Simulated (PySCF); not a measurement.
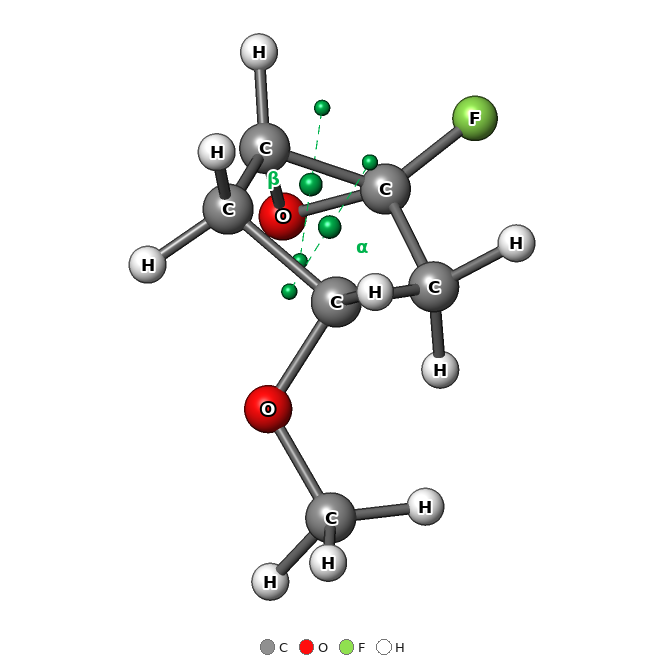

The small points mark where nucleus-independent chemical shifts (NICS) were computed: at the centre of each lettered ring and 1 Å above and below it. Geometry: a frame of a GFN2-xTB molecular-dynamics simulation, not a minimum. Level of theory: GIAO PBE0/pcSseg-1 NMR shielding, non-relativistic, gas phase (PySCF 2.14.0).

Give NICS(0), NICS(1) and the out-of-plane component NICS(1)zz for each ring (means of the two sides).

```csv
ring,members,NICS(0),NICS(1),NICS(1)zz
α,C5,−5.8,−3.1,−0.3
β,C2O,−44.1,−5.9,−18.8
```

Values in ppm.

What do the values say about the ring currents?

Answer. Ring α: weak, as in a non-aromatic ring. NICS is one index among several.

The PBE0/pcSseg-1 NMR shielding run behind this (18 atoms in its input) took 78 s of wall time on one thread (processor not recorded).
